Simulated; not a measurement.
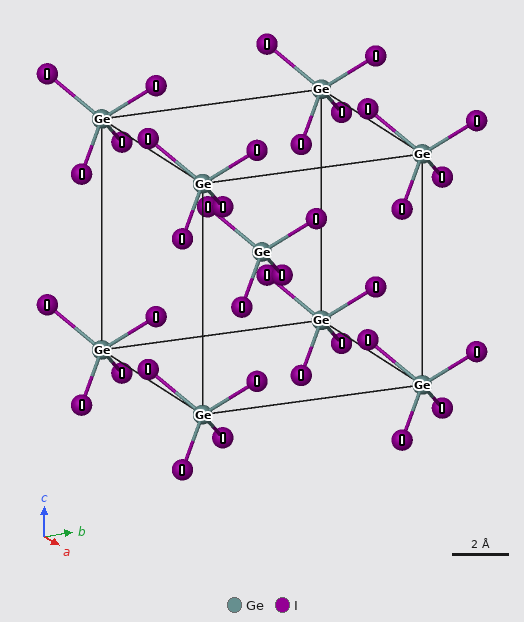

Figure 1. The input geometry (ball-and-stick view of the cell 2 times as large as that of the calculation, set on its symmetry axes, seen slightly off an axis).

**Geometry relaxation of GeI₄**

GeI₄ (I-43m, 5 atoms in the cell), computed with DFT PBE, scalar-relativistic, plane waves, PAW, no spin polarisation.

The structure was made by a generator, so it may or may not be a known phase.

**The input**
```yaml
crystal:
  lattice:
    - [-4.323641, 4.323641, 4.323641]
    - [4.323641, -4.323641, 4.323641]
    - [4.323641, 4.323641, -4.323641]
  atoms:
    - { symbol: Ge, position: [0.0, 0.0, 0.0] }
    - { symbol: I, position: [0.339319, 0.339319, 0.339319] }
    - { symbol: I, position: [0.660681, 0.0, 0.0] }
    - { symbol: I, position: [0.0, 0.0, 0.660681] }
    - { symbol: I, position: [0.0, 0.660681, 0.0] }
basis:
  ecutwfc: 420
kpoints:
  mp_grid: { grid: [6, 6, 6] }
hamiltonian:
  xc: pbe
scf:
  occupations: { method: fixed }
output:
  forces: true
  stress: true
  eigenvalues: true
relax:
  adjacent_minimum: "off"
  f_tol: 0.001
  max_steps: 60
  cell: { stress_tol: 0.01 }
```

Launched with:
```bash
dft run input.yaml --threads 1 --pin off --max-ram 3072MiB --backend cpu --events-out ev --progress --plain --runs-dir out
```

**What the program printed**
```
Engine: dft, aarch64-unknown-linux-gnu
Pseudopotentials: kind: paw
Pseudopotential: Ge, paw, valence charge 14, recommended cutoff 420 eV (normal), Ge.paw
Pseudopotential: I, paw, valence charge 17, recommended cutoff 420 eV (normal), I.paw
Functional definition: PBE
  parameter kappa = 0.804
  parameter beta = 0.06672455060314922
  exchange = pbe_x(kappa = kappa, mu = beta*pi^2/3)
  correlation = pbe_c(beta = beta)
Crystal: 5 atoms, lattice volume = 323.302 Å³
Basis set: ecut = 420 eV, 6363 PW (Γ), exchange–correlation on 108×108×108 points (8 copies of the dense FFT grid, shifted against one another)
Bands: 50, of which v1, the nominal top of the filled ones, is band 41 counted from 1 (40 counted from 0)
Symmetry: 24 space group operations
Space group: I-43m (ITA 217), of the structure as read, at distance tolerance 6.9e-5 Å
k-points: 16 of 216 (time reversal used)
Non-local potential: Ge, projectors of the file, l = 0: 2, l = 1: 2, l = 2: 3, l = 3: 1
Non-local potential: I, projectors of the file, l = 0: 2, l = 1: 2, l = 2: 2, l = 3: 2
PAW form: soft (Blöchl's): semilocal exchange-correlation on the pseudo side does not see the compensation charge
PAW one-centre angular grid: Ge, 590 points (default); XC on 64 Gauss nodes
PAW one-centre angular grid: I, 590 points (default); XC on 64 Gauss nodes
Initial density: superposition of atomic densities (neutral atoms: chi_scale 0, normalization atom), corrected by the library's trained network
Initial wavefunctions: pseudopotential atomic-orbital guess
Functional: x = pbe(κ = 0.804, μ = 0.2195149727645171), c = pbe(β = 0.06672455060314922)
SCF iter   1: F=—  HF=-34348.032193 eV  |F-HF|=—  |Δ(HF+E_count)|=         —  Δρ=6.18e-4  dr2=1.85e-3  ethr=1.77e-3  ⟨swp⟩=6.0  Hψ=2689  notcnv=0  defer=89
preconditioner: auto → Resta (q_TF=auto, 2.171 Å⁻¹)  ε∞=2.4  [insulator: Δε(μ)=1.656 eV  Ē_g=9.831 eV  n_scr=54 (ndim 8)  ℏωp=11.7 eV  f_vac=0.396  ε∞_Penn≈2.4]
SCF iter   2: F=—  HF=-34348.030393 eV  |F-HF|=—  |Δ(HF+E_count)|=   1.80e-3  Δρ=4.20e-4  dr2=1.08e-3  ethr=2.26e-6  ⟨swp⟩=3.9  Hψ=2014  notcnv=0  defer=109
SCF iter   3: F=—  HF=-34348.030436 eV  |F-HF|=—  |Δ(HF+E_count)|=   4.29e-5  Δρ=1.86e-4  dr2=2.15e-4  ethr=1.31e-6  ⟨swp⟩=4.0  Hψ=1725  notcnv=0  defer=107
SCF iter   4: F=—  HF=-34348.030417 eV  |F-HF|=—  |Δ(HF+E_count)|=   1.95e-5  Δρ=6.03e-5  dr2=1.17e-5  ethr=2.62e-7  ⟨swp⟩=3.0  Hψ=1379  notcnv=0  defer=106
SCF iter   5: F=—  HF=-34348.030397 eV  |F-HF|=—  |Δ(HF+E_count)|=   1.96e-5  Δρ=2.57e-5  dr2=6.13e-6  ethr=1.42e-8  ⟨swp⟩=2.0  Hψ=1059  notcnv=0  defer=106
SCF iter   6: F=—  HF=-34348.030396 eV  |F-HF|=—  |Δ(HF+E_count)|=   8.46e-7  Δρ=6.29e-6  dr2=1.60e-7  ethr=7.48e-9  ⟨swp⟩=3.0  Hψ=1379  notcnv=0  defer=106
SCF iter   7: F=-34348.030397 eV  HF=-34348.030397 eV  |F-HF|=3.66e-8  |Δ(HF+E_count)|=   1.23e-7  Δρ=2.62e-6  dr2=5.09e-8  ethr=1.22e-10  ⟨swp⟩=19.8  Hψ=4990  notcnv=0
SCF 1 converged in 7 iterations: F = -34348.030397 eV  dr2 = 5.09e-8
  greatest PAW one-centre occupation: 0.999 electrons in one spin orbital (limit 2), on the I atom at site 4 (counted from 0), in its partial waves of l = 2
relax step   1: F+E_penalty+E_count = -34348.03039652 eV  Δ(F+E_penalty+E_count) = +0.000e0 eV  max|allowed force component| = 4.914e-4 eV/Å  Δτ_max = 0.0000 Å  P = -0.001 GPa  Ω = 323.302 Å³  (7 SCF iters, dr2 threshold 1.00e-7 eV, accepted)
Initial density: handed on by an earlier stage of this run
Initial wavefunctions: pseudopotential atomic-orbital guess (no wavefunctions were taken with the density)
iter 1 solved again at ethr=1.14e-6 eV; its pass at ethr=3.10e-3 eV (dr2=9.32e-4 eV) is discarded
SCF iter   1: F=—  HF=-34348.030436 eV  |F-HF|=—  |Δ(HF+E_count)|=         —  Δρ=2.32e-6  dr2=3.84e-8  ethr=1.14e-6  ⟨swp⟩=3.7  Hψ=4675  notcnv=0  defer=109
eigensolver tolerance schedule: the retry pair's looser diagonalisation over-reported the residual by 24280.11 of it (diagonalisation noise at an unbounded share of the residual, at the tolerance the schedule requests for it); recorded, not acted on — ethr = c·dr2/N_el stays at c = 1.0e-1
preconditioner: auto → Resta (q_TF=auto, 2.171 Å⁻¹)  ε∞=2.4  [insulator: Δε(μ)=1.676 eV  Ē_g=9.842 eV  n_scr=54 (ndim 8)  ℏωp=11.7 eV  f_vac=0.396  ε∞_Penn≈2.4]
SCF iter   2: F=—  HF=-34348.030397 eV  |F-HF|=—  |Δ(HF+E_count)|=   3.98e-5  Δρ=1.25e-6  dr2=5.99e-9  ethr=4.68e-11  ⟨swp⟩=3.0  Hψ=1715  notcnv=0  defer=106
SCF iter   3: F=—  HF=-34348.030397 eV  |F-HF|=—  |Δ(HF+E_count)|=   2.02e-9  Δρ=3.72e-7  dr2=8.30e-10  ethr=7.30e-12  ⟨swp⟩=3.0  Hψ=1379  notcnv=0  defer=106
SCF iter   4: F=—  HF=-34348.030397 eV  |F-HF|=—  |Δ(HF+E_count)|=  8.29e-10  Δρ=1.63e-7  dr2=2.02e-10  ethr=1.01e-12  ⟨swp⟩=2.0  Hψ=1049  notcnv=0  defer=106
SCF iter   5: F=—  HF=-34348.030397 eV  |F-HF|=—  |Δ(HF+E_count)|=  1.53e-10  Δρ=6.77e-8  dr2=2.09e-11  ethr=1.00e-12  ⟨swp⟩=2.0  Hψ=1013  notcnv=0  defer=106
SCF iter   6: F=—  HF=-34348.030397 eV  |F-HF|=—  |Δ(HF+E_count)|=  7.28e-12  Δρ=2.97e-8  dr2=2.79e-12  ethr=1.00e-12  ⟨swp⟩=1.0  Hψ=723  notcnv=0  defer=106
SCF iter   7: F=-34348.030397 eV  HF=-34348.030397 eV  |F-HF|=1.46e-11  |Δ(HF+E_count)|=  1.46e-11  Δρ=6.30e-9  dr2=9.44e-14  ethr=1.00e-12  ⟨swp⟩=20.0  Hψ=5138  notcnv=0
SCF 2 converged in 7 iterations: F = -34348.030397 eV  dr2 = 9.44e-14
  greatest PAW one-centre occupation: 0.999 electrons in one spin orbital (limit 2), on the I atom at site 1 (counted from 0), in its partial waves of l = 2
relax step   2: F+E_penalty+E_count = -34348.03039655 eV  Δ(F+E_penalty+E_count) = -3.109e-8 eV  max|allowed force component| = 5.128e-4 eV/Å  Δτ_max = 0.0000 Å  P = -0.001 GPa  Ω = 323.302 Å³  stress off target by 1.06e-3 GPa  SCF on the basis re-selected at this cell (its energy is not comparable with the rows above)  (7 SCF iters)
```

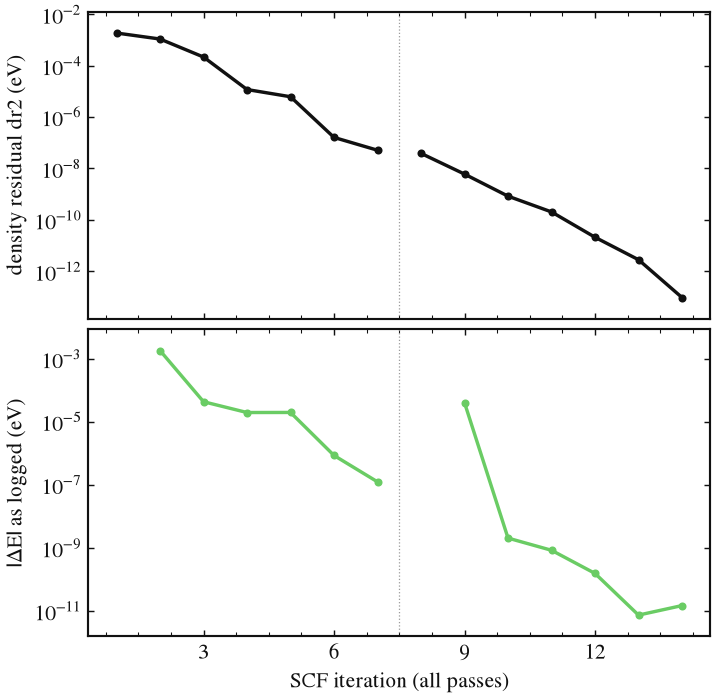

Figure 2. Convergence of the self-consistent field: density residual dr2 and size of the energy change against the SCF iteration. The dotted lines part the SCF passes of the relaxation: geometry steps, rejected trials and re-solves on a re-selected basis. The passes take 7 and 7 iterations.

```
basis re-selected at this cell: Δ(F+E_penalty+E_count) = -3.109e-8 eV, ΔP = -0.000 GPa vs the last step (what re-selecting the basis moved, of the pressure what is left beyond the Pulay correction that the steps carried, after the strain that the cell walked since its last selection, with what the two solves' SCF thresholds leave and, on support functions, any second-order correction that the steps lacked; it is no measure of the basis error at this ecutwfc). This SCF's stress stands 1.06e-3 GPa from its target on what of the cell is left free (relax.cell.stress_tol is 1.00e-2 GPa) and its largest allowed force component is 5.13e-4 eV/Å (relax.f_tol is 1.00e-3 eV/Å): within both
SCF converged after 7 iterations
Free energy (F): -34348.030397 eV
Harris-Foulkes:  -34348.030397 eV  (|F-HF|=1.46e-11)
Internal energy: -34348.030397 eV  (E = F + TS)
E sigma→0 (E₀):  -34348.030397 eV
Fermi energy:    0.033523 eV
--- Per-component energies (eV) ---
  E_band       = -2120.072078
  E_kinetic    = 861.830326
  E_local      = -14862.377349  (includes V_loc(G=0)·N_el)
  E_nonlocal   = 55.034203
  E_hartree    = 7188.398164
  E_xc         = -583.851603
  E_vxc        = -573.353727  (∫ρ·V_xc dr)
  E_paw        = -21284.411291  (= ΣΔE_a)
  E_vpaw       = -1978.002181  (= ΣTr[D̂ρ^β])
  E_aug_tail   = 0.000306  (compensation charges beyond the density's cutoff)
  E_ewald      = -5722.653152
  E_smearing   = -0.000000  (= −TS)
  E_closure    = 0.000000  (closes the sum)
  Σ components = -34348.030397   (vs F -34348.030397, Δ=0.00e0)
--- Forces (eV/Å), atoms counted from 1 ---
  atom   1  Ge    -0.00000000    -0.00000000     0.00000000
  atom   2  I     -0.00051277    -0.00051277    -0.00051277
  atom   3  I     -0.00051277     0.00051277     0.00051277
  atom   4  I      0.00051277     0.00051277    -0.00051277
  atom   5  I      0.00051277    -0.00051277     0.00051277
  max |Σ_I F_I| component: 1.05e-17 eV/Å
--- Stress (GPa, compression-positive) ---
       -0.001059       0.000000      -0.000000
       -0.000000      -0.001059      -0.000000
       -0.000000      -0.000000      -0.001059
  P = ⅓ Tr σ = -0.0011 GPa (-0.011 kbar)
--- Band table (eV; the first three rows and the last of 16) ---
  k-point 0: bands = ["-43.7801", "-43.7795", "-43.7795", "-43.7795", "-43.6908", "-43.6908", "-43.6907", "-43.6907", "-43.6907", "-43.6903", "-43.6903", "-43.6903", "-43.4500", "-43.4500", "-43.4500", "-43.4500", "-43.4500", "-43.4499", "-43.4499", "-43.4499", "-24.5090", "-24.5090", "-24.5090", "-24.4818", "-24.4818", "-12.2291", "-11.1346", "-11.1346", "-11.1346", "-6.9561", "-2.9266", "-2.9266", "-2.9266", "-0.5978", "-0.5978", "-0.5065", "-0.5065", "-0.5065", "-0.3853", "-0.3853", "-0.3853", "2.1766", "4.8234", "4.8234", "4.8234", "5.3204", "7.0396", "7.0396", "7.5794", "7.5794"]
  k-point 1: bands = ["-43.7801", "-43.7795", "-43.7795", "-43.7795", "-43.6908", "-43.6908", "-43.6907", "-43.6907", "-43.6907", "-43.6903", "-43.6903", "-43.6903", "-43.4500", "-43.4500", "-43.4500", "-43.4500", "-43.4499", "-43.4499", "-43.4499", "-43.4499", "-24.5090", "-24.5090", "-24.5090", "-24.4818", "-24.4818", "-12.2181", "-11.1472", "-11.1410", "-11.1348", "-6.9525", "-2.9310", "-2.8904", "-2.8443", "-0.7523", "-0.6999", "-0.5336", "-0.4951", "-0.4465", "-0.4419", "-0.3300", "-0.3125", "2.1647", "4.6602", "4.7424", "4.8137", "5.5102", "6.9332", "7.1071", "7.7098", "7.7282"]
  k-point 2: bands = ["-43.7801", "-43.7795", "-43.7795", "-43.7795", "-43.6908", "-43.6908", "-43.6907", "-43.6907", "-43.6907", "-43.6903", "-43.6903", "-43.6903", "-43.4500", "-43.4500", "-43.4500", "-43.4499", "-43.4499", "-43.4499", "-43.4499", "-43.4499", "-24.5090", "-24.5090", "-24.5090", "-24.4818", "-24.4818", "-12.1951", "-11.1736", "-11.1535", "-11.1351", "-6.9446", "-2.9393", "-2.8068", "-2.6660", "-0.8966", "-0.8064", "-0.7980", "-0.5394", "-0.4992", "-0.3569", "-0.2452", "-0.1540", "2.0901", "4.4814", "4.5681", "4.7872", "6.0314", "6.8645", "7.1107", "7.6344", "7.6881"]
  k-point 15: bands = ["-43.7801", "-43.7795", "-43.7795", "-43.7795", "-43.6908", "-43.6908", "-43.6907", "-43.6907", "-43.6907", "-43.6903", "-43.6903", "-43.6903", "-43.4500", "-43.4500", "-43.4500", "-43.4499", "-43.4499", "-43.4499", "-43.4499", "-43.4499", "-24.5090", "-24.5090", "-24.5090", "-24.4818", "-24.4818", "-12.1384", "-11.1855", "-11.1855", "-11.1855", "-6.9262", "-2.5775", "-2.5775", "-2.5775", "-1.2050", "-1.2050", "-0.8691", "-0.8691", "-0.8691", "0.0335", "0.0335", "0.0335", "1.7091", "4.4578", "4.4578", "4.4578", "7.2515", "7.2515", "7.7554", "7.7554", "7.7554"]
--- Relaxed structure (1 steps of the walk, 1 accepted, 1 SCFs on fresh bases) ---
  F+E_penalty+E_count = -34348.03039655 eV   max|allowed force component| = 5.128e-4 eV/Å   (the final SCF, on the basis selected at the relaxed cell)
  cell:  # Å, volume = 323.3024 Å³
    - [-4.323641, 4.323641, 4.323641]
    - [4.323641, -4.323641, 4.323641]
    - [4.323641, 4.323641, -4.323641]
  atoms:
    - { symbol: Ge, position: [0.0, 0.0, 0.0] }
    - { symbol: I, position: [0.339319, 0.339319, 0.339319] }
    - { symbol: I, position: [0.660681, 0.0, 0.0] }
    - { symbol: I, position: [0.0, 0.0, 0.660681] }
    - { symbol: I, position: [0.0, 0.660681, 0.0] }
```

**Trajectory as extended XYZ (Å, eV, eV/Å), 2 frames, from step=1 to step=2**
```
5
Lattice="-4.3236 4.3236 4.3236 4.3236 -4.3236 4.3236 4.3236 4.3236 -4.3236" Properties=species:S:1:pos:R:3:forces:R:3 step=1 energy=-34348.03040 pressure_GPa=-0.00
Ge    0.0000    0.0000    0.0000    0.0000   0.0000   0.0000
I     1.4671    1.4671    1.4671   -0.0005  -0.0005  -0.0005
I    -2.8565    2.8565    2.8565   -0.0005   0.0005   0.0005
I     2.8565    2.8565   -2.8565    0.0005   0.0005  -0.0005
I     2.8565   -2.8565    2.8565    0.0005  -0.0005   0.0005
5
Lattice="-4.3236 4.3236 4.3236 4.3236 -4.3236 4.3236 4.3236 4.3236 -4.3236" Properties=species:S:1:pos:R:3:forces:R:3 step=2 energy=-34348.03040 pressure_GPa=-0.00
Ge    0.0000    0.0000    0.0000    0.0000   0.0000   0.0000
I     1.4671    1.4671    1.4671   -0.0005  -0.0005  -0.0005
I    -2.8565    2.8565    2.8565   -0.0005   0.0005   0.0005
I     2.8565    2.8565   -2.8565    0.0005   0.0005  -0.0005
I     2.8565   -2.8565    2.8565    0.0005  -0.0005   0.0005
```

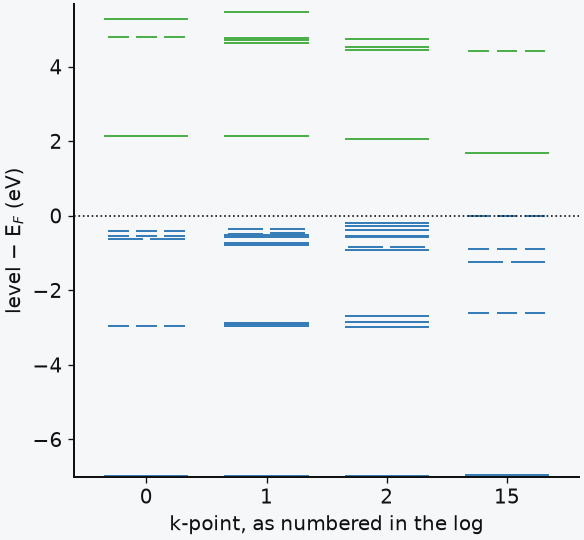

Figure 3. Kohn–Sham levels near the Fermi level (dotted) at the few k-points that the log prints; levels within 0.02 eV of each other stand side by side. Among these points the highest filled and lowest empty levels are 1.68 eV apart, which is the gap on the mesh.

**Results in brief**

```json
{"quantity": "outcome", "value": "converged"}
{"quantity": "space group (tolerance 0.01 Å)", "value": "I-43m (217)"}
{"quantity": "electrons treated", "value": "82"}
{"quantity": "free energy", "value": "−34348.0304 eV"}
{"quantity": "Fermi energy", "value": "0.034 eV"}
{"quantity": "gap on the k-point mesh", "value": "1.68 eV"}
{"quantity": "pressure", "value": "0.00 GPa"}
{"quantity": "final volume", "value": "323.30 Å³"}
{"quantity": "largest force (length of the vector) at the end", "value": "0.001 eV/Å"}
{"quantity": "final cell", "value": "a = 7.489 Å, b = 7.489 Å, c = 7.489 Å, α = 109.47°, β = 109.47°, γ = 109.47°"}
{"quantity": "hardware", "value": "1 thread of Arm Neoverse V2, 24 GiB of memory available, shared host"}
{"quantity": "wall time", "value": "49 s"}
{"quantity": "peak memory", "value": "0.57 GiB"}
```
